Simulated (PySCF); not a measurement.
# doublet C4H6OS+ at 6 levels

We compute a comparison of 6 runs (U-revPBE/6-31G*, UB3LYP/6-31G*, UM06-L/6-31G*, UPBE0/6-31G*, USVWN5/6-31G*, UTPSS/6-31G*) of doublet C4H6OS+. Input form: a Python script.

Program for the calculation: PySCF 2.14.0.

**1. The system as given**

C4H6OS+: 12 atoms, total charge +1, spin state doublet. As SMILES of the parent species, `C#CCS(C)=O`. Geometry: relaxed at PBE0-D4/def2-TZVP. This is one conformer, not always the lowest. That shape belongs to the parent species and isn't relaxed for this state.

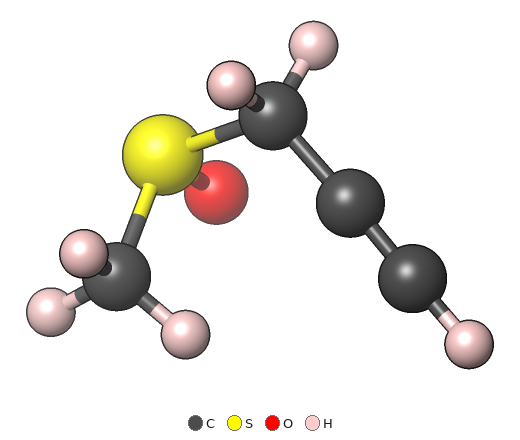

Viewed from a chosen angle; carbon dark grey, sulfur yellow, oxygen red, hydrogen pink.

**2. The energy at U-revPBE/6-31G(d) (spherical functions) (run 1)**

Contents of input.py:

```python
from pyscf import gto, dft

mol = gto.M(
    atom='''
C     -0.096754     4.418747    -0.178012
C     -0.061227     2.517871     1.058625
C     -0.037983     0.183303     2.451731
S     -1.159347    -2.573807     0.637216
C      0.898943    -2.186224    -2.028999
O     -3.747138    -2.022007    -0.243019
H     -0.142107     6.124791    -1.242495
H     -1.319974     0.253034     4.069714
H      1.850798    -0.299333     3.141670
H      0.561249    -0.341096    -2.882399
H      2.862935    -2.384078    -1.429200
H      0.411393    -3.691013    -3.347839
''',
    unit='bohr',
    max_memory=1860,
    spin=1,
    basis='6-31g*',
    charge=1,
    verbose=3,
)

mf = dft.UKS(mol, xc='revpbe')
mf.conv_tol = 1e-10
mf.grids.level = 5
mf.kernel()
if not mf.converged:
    mf = mf.newton().run(mf.mo_coeff, mf.mo_occ)

e_tot = mf.e_tot
print('E = %.10f Eh' % e_tot)
```

Run with:

```
$ OMP_NUM_THREADS=1 python input.py
```

Standard output:

```text
converged SCF energy = -628.854258713763  <S^2> = 0.75309018  2S+1 = 2.0030878
E = -628.8542587138 Eh
```

Wall time 1.8 min (1 thread of Arm Neoverse V1, shared host); peak memory 0.55 GiB.

**3. The energy at UB3LYP/6-31G(d) (spherical functions) (run 2)**

Contents of run.py:

```python
from pyscf import gto, dft

molecule = gto.M(
    atom='''
C     -0.096754     4.418747    -0.178012
C     -0.061227     2.517871     1.058625
C     -0.037983     0.183303     2.451731
S     -1.159347    -2.573807     0.637216
C      0.898943    -2.186224    -2.028999
O     -3.747138    -2.022007    -0.243019
H     -0.142107     6.124791    -1.242495
H     -1.319974     0.253034     4.069714
H      1.850798    -0.299333     3.141670
H      0.561249    -0.341096    -2.882399
H      2.862935    -2.384078    -1.429200
H      0.411393    -3.691013    -3.347839
''',
    charge=1,
    verbose=4,
    max_memory=1860,
    spin=1,
    basis='6-31g*',
    unit='bohr',
)

mf = dft.UKS(molecule)
mf.xc = 'b3lyp'
mf.grids.level = 5
mf.conv_tol = 1e-10
mf.kernel()
if not mf.converged:
    mf = mf.newton().run(mf.mo_coeff, mf.mo_occ)

e_tot = mf.e_tot
print(f'total energy: {e_tot:.8f} hartree')
```

Run with:

```
$ OMP_NUM_THREADS=1 python run.py
```

Standard output:

```text
PySCF version 2.14.0

[... 138 lines left out ...]
converged SCF energy = -628.997350816021  <S^2> = 0.75719418  2S+1 = 2.0071813
total energy: -628.99735082 hartree
```

It took 1.8 min on 1 thread of Arm Neoverse V1, shared host; peak memory 0.55 GiB.

**4. A single-point energy at UM06-L/6-31G(d) (spherical functions) (run 3)**

Contents of calc.py:

```python
from pyscf import gto, dft

mol = gto.M(
    atom='''
C     -0.096754     4.418747    -0.178012
C     -0.061227     2.517871     1.058625
C     -0.037983     0.183303     2.451731
S     -1.159347    -2.573807     0.637216
C      0.898943    -2.186224    -2.028999
O     -3.747138    -2.022007    -0.243019
H     -0.142107     6.124791    -1.242495
H     -1.319974     0.253034     4.069714
H      1.850798    -0.299333     3.141670
H      0.561249    -0.341096    -2.882399
H      2.862935    -2.384078    -1.429200
H      0.411393    -3.691013    -3.347839
''',
    charge=1,
    max_memory=1860,
    unit='bohr',
    basis='6-31g*',
    verbose=3,
    spin=1,
)

ks = dft.UKS(mol, xc='m06-l')
ks.conv_tol = 1e-10
ks.grids.level = 5
ks.kernel()
if not ks.converged:
    ks = ks.newton().run(ks.mo_coeff, ks.mo_occ)

etot = ks.e_tot
print('Final energy', etot)
```

Run with:

```
$ OMP_NUM_THREADS=1 python calc.py
```

Standard output:

```text
converged SCF energy = -628.952668555732  <S^2> = 0.75489662  2S+1 = 2.0048906
Final energy -628.952668555732
```

It took 4.1 min on 1 thread of Arm Neoverse V1, shared host; peak memory 0.57 GiB.

Runs 4 to 5 aren't shown in full; the table further down has their settings and results.

**5. A single-point energy at UTPSS/6-31G(d) (spherical functions) (run 6)**

Contents of calc.py:

```python
from pyscf import gto, dft

mol = gto.Mole()
mol.atom = '''
C   -0.051200   2.338300  -0.094200
C   -0.032400   1.332400   0.560200
C   -0.020100   0.097000   1.297400
S   -0.613500  -1.362000   0.337200
C    0.475700  -1.156900  -1.073700
O   -1.982900  -1.070000  -0.128600
H   -0.075200   3.241100  -0.657500
H   -0.698500   0.133900   2.153600
H    0.979400  -0.158400   1.662500
H    0.297000  -0.180500  -1.525300
H    1.515000  -1.261600  -0.756300
H    0.217700  -1.953200  -1.771600
'''
mol.charge = 1
mol.max_memory = 1860
mol.verbose = 3
mol.basis = '6-31g*'
mol.spin = 1
mol.build()

calc0 = dft.UKS(mol, xc='tpss')
calc0.conv_tol = 1e-10
calc0.grids.level = 5
calc0.kernel()
if not calc0.converged:
    calc0 = calc0.newton().run(calc0.mo_coeff, calc0.mo_occ)

e_final = calc0.e_tot
print('E = %.10f Eh' % e_final)
```

Run with:

```
$ OMP_NUM_THREADS=1 python calc.py
```

Standard output:

```text
WARN: HOMO -0.290319304186879 >= LUMO -0.290319304186877

converged SCF energy = -629.053517423919  <S^2> = 0.75438523  2S+1 = 2.0043804
E = -629.0535174239 Eh
```

Run time: 4.1 min. Hardware: 1 thread of Arm Neoverse V1, shared host; peak memory 0.57 GiB.

**6. Overview of the runs**

| run | level | energy (Eh) | HOMO energy (eV) | LUMO energy (eV) | ⟨S²⟩ | wall time |
| --- | --- | --- | --- | --- | --- | --- |
| 1 | U-revPBE/6-31G* (spherical functions) | -628.854259 | -11.94 | -11.45 | 0.753 | 1.8 min |
| 2 | UB3LYP/6-31G* (spherical functions) | -628.997351 | -12.78 | -10.92 | 0.757 | 1.8 min |
| 3 | UM06-L/6-31G* (spherical functions) | -628.952669 | -12.19 | -11.56 | 0.755 | 4.1 min |
| 4 | UPBE0/6-31G* (spherical functions) | -628.572014 | -12.99 | -10.72 | 0.759 | 1.8 min |
| 5 | USVWN5/6-31G* (spherical functions) | -625.620236 | -12.12 | -11.76 | 0.752 | 60 s |
| 6 | UTPSS/6-31G* (spherical functions) | -629.053517 | -12.02 | -11.42 | 0.754 | 4.1 min |

**7. Results**

```
                                 quantity          value
                      run 6: total energy  -629.05352 Eh
run 6: HOMO energy (highest over α and β)      -12.02 eV
 run 6: LUMO energy (lowest over α and β)      -11.42 eV
                              run 6: ⟨S²⟩          0.754
```

Totals of different functionals can't be ranked against each other. All runs together took 15 min, the longest 4.1 min.
